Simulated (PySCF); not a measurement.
## NMR shielding calculation, with input and output: C2H8N2Si2

- system: C2H8N2Si2, SMILES C=CN1[SiH2]N[SiH2]1
- method: GIAO HSE06/IGLO-II NMR shielding, non-relativistic, gas phase (PySCF 2.14.0)

The geometry comes from this level: GFN2-xTB. It belongs to a series of runs on one base structure; here: HSE06/IGLO-II; level_shift 0.1; conv 1e-07. Figures and captions count atoms from 1; the log counts them from 0 in places.

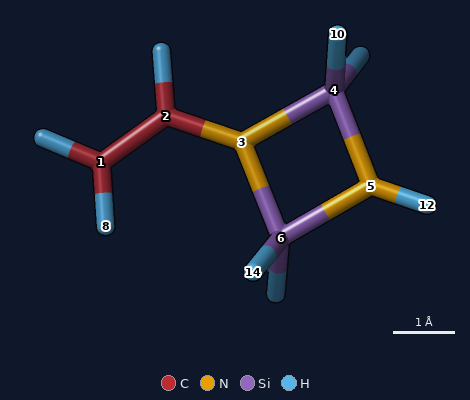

The structure (stick view, seen at a tilt; atoms are numbered from 1 in the order of the input).

### Input
```
{"job": {"kind": "nmr", "xc": "HSE06", "basis": "IGLO-II", "pop": true, "scf": {"level_shift": 0.1, "conv": 1e-07}}, "charge": 0, "multiplicity": 1}
C      2.427897     0.350036     0.410105
C      1.437089    -0.523536     0.553141
N      0.111461    -0.250271     0.375230
Si    -1.315836    -1.257989     0.511686
N     -2.129117     0.214765     0.078305
Si    -0.721870     1.231790    -0.062327
H      3.451690     0.066568     0.567343
H      2.231056     1.371386     0.132519
H      1.645924    -1.550497     0.833608
H     -1.572394    -1.725350     1.871346
H     -1.380523    -2.315807    -0.492987
H     -3.102154     0.418151    -0.049925
H     -0.445687     1.690340    -1.420045
H     -0.638214     2.279941     0.949860
```

The first line tells a small driver script what to run in PySCF; the rest is the geometry in Å.

Launch command:
```bash
OMP_NUM_THREADS=1 python <driver script> task.json out
```

### The program's output
```
final grid: 111232 points
cycle   1  E = -769.0812030884  dE =  7.608e-01  |g| = 6.419e-01  |ddm| = 2.974e+00
cycle   2  E = -769.0558094111  dE =  2.539e-02  |g| = 7.402e-01  |ddm| = 8.392e-01
cycle   3  E = -769.1657148494  dE = -1.099e-01  |g| = 7.809e-02  |ddm| = 3.865e-01
cycle   4  E = -769.1670620047  dE = -1.347e-03  |g| = 3.786e-02  |ddm| = 9.000e-02
cycle   5  E = -769.1673848556  dE = -3.229e-04  |g| = 8.477e-03  |ddm| = 2.512e-02
cycle   6  E = -769.1673979831  dE = -1.313e-05  |g| = 4.048e-03  |ddm| = 7.763e-03
cycle   7  E = -769.1674012293  dE = -3.246e-06  |g| = 1.022e-03  |ddm| = 2.297e-03
cycle   8  E = -769.1674014090  dE = -1.797e-07  |g| = 3.510e-04  |ddm| = 7.217e-04
cycle   9  E = -769.1674014448  dE = -3.583e-08  |g| = 6.565e-05  |ddm| = 2.291e-04
level shift removed, Fock matrix diagonalised once more
converged SCF energy = -769.1674014448

GIAO shielding tensors (ppm)
atom      isotropic    diamagn.    paramagn.     s11        s22        s33       span
  0 C       98.494     255.009    -156.515      4.599    130.743    160.139    155.540
  1 C       45.009     248.799    -203.790    -67.765     61.609    141.182    208.947
  2 N      178.466     325.046    -146.580    131.675    165.596    238.126    106.450
  3 Si     369.468     883.574    -514.106    346.176    353.736    408.493     62.317
  4 N      256.187     324.847     -68.661    217.164    265.011    286.385     69.220
  5 Si     370.940     883.608    -512.668    352.558    354.940    405.322     52.764
  6 H       28.188      30.256      -2.068     25.963     26.782     31.819      5.856
  7 H       28.102      33.301      -5.199     25.512     26.621     32.173      6.661
  8 H       25.917      30.227      -4.309     23.225     25.731     28.797      5.573
  9 H       26.038      29.846      -3.809     23.360     23.629     31.125      7.765
 10 H       26.041      30.297      -4.256     23.363     23.628     31.131      7.768
 11 H       32.416      31.284       1.132     25.066     27.575     44.607     19.542
 12 H       25.978      31.011      -5.032     23.091     23.977     30.867      7.776
 13 H       25.984      30.521      -4.537     23.099     23.980     30.874      7.775
```

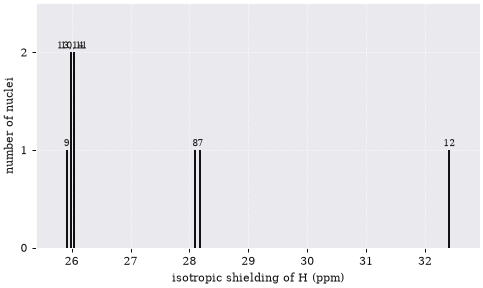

Isotropic shieldings of the hydrogen nuclei in this fixed geometry, labelled by atom number; shielding grows to the right, so chemical shift grows to the left. The least shielded is H9 (25.9 ppm), the most shielded H12 (32.4 ppm).

### Key numbers

- outcome: converged
- total energy: −769.167401 hartree
- HOMO: −5.46 eV
- LUMO: −0.77 eV
- dipole moment: 1.92 D
- isotropic shielding, C: 45.0 to 98.5 ppm
- isotropic shielding, N: 178.5 to 256.2 ppm
- isotropic shielding, Si: 369.5 to 370.9 ppm
- isotropic shielding, H: 25.9 to 32.4 ppm
- hardware: 1 CPU thread, shared host
- wall time: 1.8 min
- peak memory: 0.89 GiB

### Remarks

Settings noted for this run: HSE06/IGLO-II; level_shift 0.1; conv 1e-07.

Hardware: one thread of Intel Xeon at 2.5 GHz. The machine was shared with other jobs.
